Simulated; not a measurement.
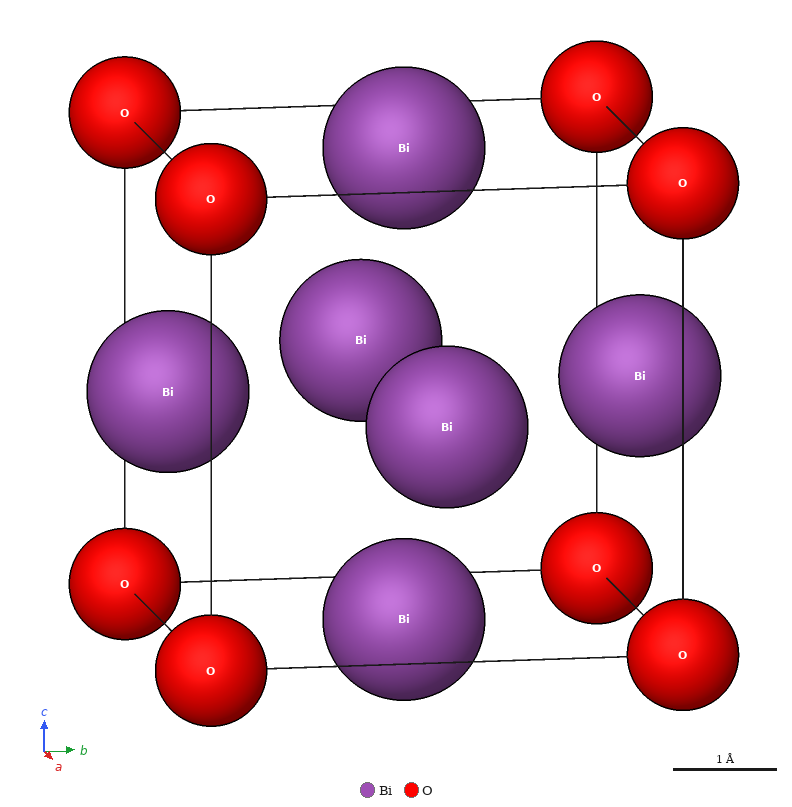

Shown here is a spheres-only view of the crystal, taken slightly off an axis. One conventional unit cell is framed, with atoms on its boundary repeated. Cell: a = 4.67 Å, b = 4.67 Å, c = 4.67 Å, α = 90.00°, β = 90.00°, γ = 90.00°.

The initial geometry was a random cell made by a generator, so it need not be a real form of the compound. Earlier steps of the study may have refined or changed the cell and positions. The program was used for an electronic-structure calculation on it.

> Explain the picture.

Chemical formula Bi₃O. The lattice is primitive cubic and the space group Pm-3m (No. 221). Type of structure: Cu₃Au (L1₂) type. Atoms per cell: 4 (3 Bi, 1 O).

All computed values are from DFT PBE, scalar-relativistic, plane waves, PAW. Settings: wavefunction cutoff 420 eV, a 10×10×10 grid in reciprocal space, Gaussian smearing of 0.1 eV, no spin polarisation.

> Is it conducting or gapped at this level?

A metal: bands cross the Fermi level.

> What net charge does each kind of atom have (Bader)?

Bi +0.31 e; O -0.94 e.

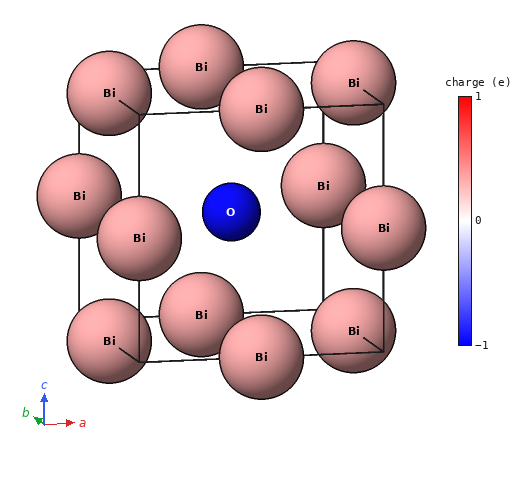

The atoms coloured by those charges. The run's cell of 4 atoms is drawn, so axes and origin can differ from the first picture.

> Has the structure come to rest?

Yes. All forces vanish to within 0.01 eV/Å. The pressure is 0.0 GPa, close to zero.

The PBE single point behind this (4 atoms in its input) took 42 s on one thread of Intel Xeon Platinum 8259CL (Skylake/Cascade Lake), with a peak memory of 0.53 GiB. Launch command: `dft run input.yaml --threads 1 --pin off --max-ram 2560MiB --backend cpu --events-out ev --progress --plain --runs-dir out`. The host was shared with other jobs. The program was a development build.
